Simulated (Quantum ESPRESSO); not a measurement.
# Band structure of Zr₂CO₂

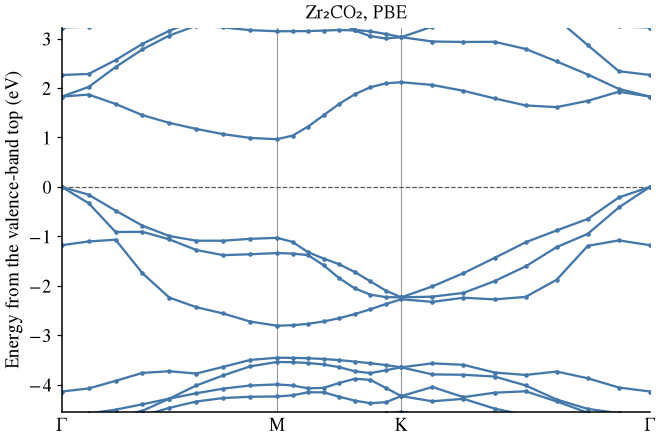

A single layer of Zr₂CO₂ with a hexagonal cell, 4.6 Å from its lowest to its highest nuclei, a = 3.307 Å in the plane. The plot shows bands computed with PBE in Quantum ESPRESSO (a plane-wave cutoff of 1007 eV). Dots are the computed points. Zero is the top of the valence band.

On the lines shown, the highest filled state is at Γ, the lowest empty one at M. The gap between them is 0.96 eV and indirect; the smallest vertical gap is 1.83 eV, at Γ. The uppermost set of filled bands, three in number, spans 2.8 eV on these lines. Gaps from PBE tend to fall short of measured ones, often by a third or more.

| point | highest filled (eV) | lowest empty (eV) | difference (eV) |
| --- | --- | --- | --- |
| Γ | 0.00 | 1.83 | 1.83 |
| M | −1.03 | 0.96 | 2.00 |
| K | −2.24 | 2.12 | 4.35 |

Wall times in the study that this comes from, which may hold more runs than are used here (Quantum ESPRESSO's pw.x, PBE, Zr2CO2, 5 atoms, cutoff 74 Ry), all on 8 MPI ranks of Arm Neoverse V1, shared host:

| run | k-mesh | wall time |
| --- | --- | --- |
| SCF | 12×12×1 | 26 s |
| bands at fixed density | – | 7.3 s |

Each time is that of one step. Some steps read the files of earlier runs, which need not all be listed here.

[This study's Quantum ESPRESSO runs used version 7.5.]
